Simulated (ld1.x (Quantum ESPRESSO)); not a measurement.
## Run report: Yb, pseudopotential generation

Ytterbium (Yb, Z = 70), core [Kr] 4d10, reference valence 4f13 5s2 5p6 5d0 6s0 6p0 (an ion of charge +3), valence charge 24. Level asked for: RRKJ potential, PBE, fully relativistic, made with ld1.x (Quantum ESPRESSO) 7.5.

### The input
```
 &input
   title='Yb', zed=70., rel=2, dft='PBE', iswitch=3,
   config='[Xe] 4f13 5d0 6s0 6p0', rel_dist='average',
   nld=7, rlderiv=1.75, eminld=-8.0, emaxld=5.0, deld=0.04
 /
 &inputp
   pseudotype=2, tm=.false., rho0=0.01, lloc=0,
   nlcc=.true., new_core_ps=.true.,
   file_pseudopw='Yb.UPF', file_wfcaegen='ae.wfc', file_wfcncgen='nc.wfc', file_beta='beta', file_chi='chi'
 /
4
5P  2  1   6.00   0.00  1.35  1.35  0.0
5D  3  2   0.00   0.00  1.60  1.60  0.0
4F  4  3  13.00   0.00  0.85  0.85  0.0
5S  1  0   2.00   0.00  1.40  1.40  0.0
 &test
   configts(1)='4f13 5s2 5p6 5d0 6s0 6p0'
 /
```

Hardware: 1 CPU thread, shared host.

Run as:
```bash
ld1.x < Yb.in > Yb.out
```

### Output
```
     Program LD1 v.7.5
     --------------------------- All-electron run ----------------------------

     Yb
     dirac relativistic calculation

     atomic number is 70.00
     dft =PBE   lsd =0 sic =0 latt =0  beta=0.20 tr2=1.0E-14
     Exchange-correlation= PBE
                           (   1   4   3   4   0   0   0)
     mesh =1269 r(mesh) =  99.63413 a.u. xmin = -7.00 dx = 0.01250
     1 Ry =  13.60569312 eV, c = 137.03599908

     n l j   nl                  e(Ry)          e(Ha)          e(eV)
     Spin orbit split results
     1 0 0.5 1S 1( 2.00)     -4498.2673     -2249.1336    -61202.0442
     2 0 0.5 2S 1( 2.00)      -763.7097      -381.8549    -10390.8001
     2 1 0.5 2P 1( 2.00)      -728.4632      -364.2316     -9911.2466
     2 1 1.5 2P 1( 4.00)      -651.5047      -325.7524     -8864.1733
     3 0 0.5 3S 1( 2.00)      -174.0940       -87.0470     -2368.6697
     3 1 0.5 3P 1( 2.00)      -158.5609       -79.2804     -2157.3304
     3 1 1.5 3P 1( 4.00)      -142.2272       -71.1136     -1935.0994
     4 0 0.5 4S 1( 2.00)       -36.2612       -18.1306      -493.3583
     4 1 0.5 4P 1( 2.00)       -29.9767       -14.9884      -407.8539
     4 1 1.5 4P 1( 4.00)       -26.2717       -13.1358      -357.4442
     3 2 1.5 3D 1( 4.00)      -115.8289       -57.9144     -1575.9323
     3 2 2.5 3D 1( 6.00)      -112.2612       -56.1306     -1527.3916
     5 0 0.5 5S 1( 2.00)        -6.2925        -3.1462       -85.6133
     5 1 0.5 5P 1( 2.00)        -4.5435        -2.2718       -61.8177
     5 1 1.5 5P 1( 4.00)        -4.0544        -2.0272       -55.1631
     4 2 1.5 4D 1( 4.00)       -15.9432        -7.9716      -216.9189
     4 2 2.5 4D 1( 6.00)       -15.2672        -7.6336      -207.7210
     4 3 2.5 4F 1( 5.57)        -2.6985        -1.3493       -36.7153
     4 3 3.5 4F 1( 7.43)        -2.5958        -1.2979       -35.3181
     5 2 1.5 5D 1( 0.00)        -1.8654        -0.9327       -25.3802
     5 2 2.5 5D 1( 0.00)        -1.8238        -0.9119       -24.8136
     6 0 0.5 6S 1( 0.00)        -1.7811        -0.8905       -24.2325
     6 1 0.5 6P 1( 0.00)        -1.3812        -0.6906       -18.7926
     6 1 1.5 6P 1( 0.00)        -1.3012        -0.6506       -17.7035
     Averaged results
     1 0     1S 1( 2.00)     -4498.2673     -2249.1336    -61202.0442
     2 0     2S 1( 2.00)      -763.7097      -381.8549    -10390.8001
     2 1     2P 1( 6.00)      -677.1575      -338.5788     -9213.1978
     3 0     3S 1( 2.00)      -174.0940       -87.0470     -2368.6697
     3 1     3P 1( 6.00)      -147.6717       -73.8359     -2009.1764
     4 0     4S 1( 2.00)       -36.2612       -18.1306      -493.3583
     4 1     4P 1( 6.00)       -27.5067       -13.7533      -374.2474
     3 2     3D 1(10.00)      -113.6883       -56.8441     -1546.8079
     5 0     5S 1( 2.00)        -6.2925        -3.1462       -85.6133
     5 1     5P 1( 6.00)        -4.2174        -2.1087       -57.3813
     4 2     4D 1(10.00)       -15.5376        -7.7688      -211.4001
     4 3     4F 1(13.00)        -2.6398        -1.3199       -35.9169
     5 2     5D 1( 0.00)        -1.8404        -0.9202       -25.0403
     6 0     6S 1( 0.00)        -1.7811        -0.8905       -24.2325
     6 1     6P 1( 0.00)        -1.3279        -0.6639       -18.0666

     final scf error:  2.7E-15 reached in  30 iterations

     Etot =  -28148.602735 Ry,  -14074.301367 Ha, -382981.250652 eV

     Ekin =   31279.480715 Ry,   15639.740357 Ha,  425579.015650 eV
     Encl =  -69747.097696 Ry,  -34873.548848 Ha, -948957.607465 eV
     Eh   =   10906.231296 Ry,    5453.115648 Ha,  148386.836146 eV
     Exc  =    -587.217050 Ry,    -293.608525 Ha,   -7989.494983 eV

     normalization and overlap integrals

     s(1S/1S) =  1.000000  <r> =   0.0197  <r2> =    0.0005  r(max) =   0.0123
     s(2S/2S) =  1.000000  <r> =   0.0827  <r2> =    0.0082  r(max) =   0.0708
     s(2P/2P) =  1.000000  <r> =   0.0687  <r2> =    0.0059  r(max) =   0.0531
     s(2P/2P) =  1.000000  <r> =   0.0762  <r2> =    0.0071  r(max) =   0.0594
     s(3S/3S) =  1.000000  <r> =   0.2162  <r2> =    0.0536  r(max) =   0.1997
     s(3P/3P) =  1.000000  <r> =   0.2061  <r2> =    0.0495  r(max) =   0.1876
     s(3P/3P) =  1.000000  <r> =   0.2201  <r2> =    0.0562  r(max) =   0.1997
     s(4S/4S) =  1.000000  <r> =   0.4875  <r2> =    0.2685  r(max) =   0.4557
     s(4P/4P) =  1.000000  <r> =   0.4952  <r2> =    0.2794  r(max) =   0.4557
     s(4P/4P) =  1.000000  <r> =   0.5274  <r2> =    0.3167  r(max) =   0.4851
     s(3D/3D) =  1.000000  <r> =   0.1935  <r2> =    0.0440  r(max) =   0.1575
     s(3D/3D) =  1.000000  <r> =   0.1978  <r2> =    0.0459  r(max) =   0.1615
     s(5S/5S) =  1.000000  <r> =   1.1869  <r2> =    1.5840  r(max) =   1.0661
     s(5P/5P) =  1.000000  <r> =   1.3214  <r2> =    1.9784  r(max) =   1.1491
     s(5P/5P) =  1.000000  <r> =   1.4215  <r2> =    2.2889  r(max) =   1.2386
     s(4D/4D) =  1.000000  <r> =   0.5521  <r2> =    0.3541  r(max) =   0.4851
     s(4D/4D) =  1.000000  <r> =   0.5635  <r2> =    0.3687  r(max) =   0.4973
     s(4F/4F) =  1.000000  <r> =   0.7251  <r2> =    0.6868  r(max) =   0.4790
     s(4F/4F) =  1.000000  <r> =   0.7388  <r2> =    0.7156  r(max) =   0.4851
     s(5D/5D) =  1.000000  <r> =   2.0269  <r2> =    4.7517  r(max) =   1.6512
     s(5D/5D) =  1.000000  <r> =   2.0716  <r2> =    4.9583  r(max) =   1.6930
     s(6S/6S) =  1.000000  <r> =   2.8899  <r2> =    9.2964  r(max) =   2.6552
     s(6P/6P) =  1.000000  <r> =   3.3323  <r2> =   12.3939  r(max) =   3.0465
     s(6P/6P) =  1.000000  <r> =   3.5076  <r2> =   13.7347  r(max) =   3.2430

     ------------------------ End of All-electron run ------------------------

     --------------------- Generating NC pseudopotential ---------------------

      Generating local pot.: lloc=0, matching radius rcloc =   1.4000

      Computing core charge for nlcc:

       r > 0.61 : true rho core
      Core charge pseudized with two Bessel functions
      Integrated core pseudo-charge :  26.56

     Fully relativistic calculation: |psi|^2

     Wfc 5P LC norm =  0.99972997 SC norm =  0.00026895 missing  0.00000109

     Wfc 5P LC norm =  0.99976541 SC norm =  0.00022741 missing  0.00000718

     Wfc 5D LC norm =  0.99988824 SC norm =  0.00011098 missing  0.00000078

     Wfc 5D LC norm =  0.99989310 SC norm =  0.00008907 missing  0.00001783

     Wfc 4F LC norm =  0.99925684 SC norm =  0.00074316 missing  0.00000000

     Wfc 4F LC norm =  0.99927516 SC norm =  0.00072312 missing  0.00000173

      Wfc   5P  rcut= 1.352  Estimated cut-off energy=       96.73 Ry
     l=   1 Node at 0.22346617
      This function has    1 nodes for 0 < r <    1.352

 %%%%%%%%%%%%%%%%%%%%%%%%%%%%%%%%%%%%%%%%%%%%%%%%%%%%%%%%%%%%%%%%%%%%%%%%%%%%%%
     Error in routine compute_phi (1):
     phi has nodes before r_c
 %%%%%%%%%%%%%%%%%%%%%%%%%%%%%%%%%%%%%%%%%%%%%%%%%%%%%%%%%%%%%%%%%%%%%%%%%%%%%%

     stopping ...
```

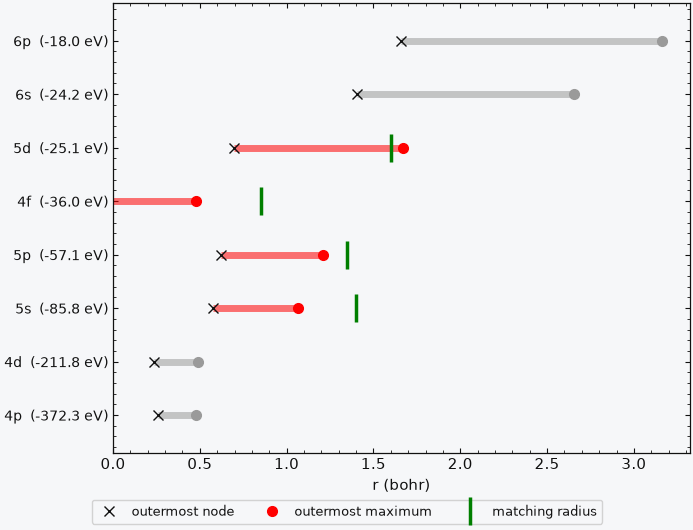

**Figure 1.** Outer shells of the all-electron reference atom: each bar runs from the outermost node (or the nucleus) to the outermost maximum of u(r); the tick is the radius chosen for the pseudo-wave. Shells without a tick have no pseudo-wave of their own. Levels, nodes and maxima are from ld1.x, scalar-relativistic.

- Radii against the shells: 5s: 1.40 bohr, outside the maximum; 5p: 1.35 bohr, outside the maximum; 4f: 0.85 bohr, outside the maximum; 5d: 1.60 bohr, between node and maximum.

### What the run reported

- outcome: ended with an error

### What went wrong

The generator stopped with the message “compute_phi: phi has nodes before r_c”. In words: the RRKJ expansion in Bessel functions gave a pseudo-wave with a node inside its radius.

Timing: the calculation behind this lasted 0.2 s of wall time on one thread (processor not recorded).
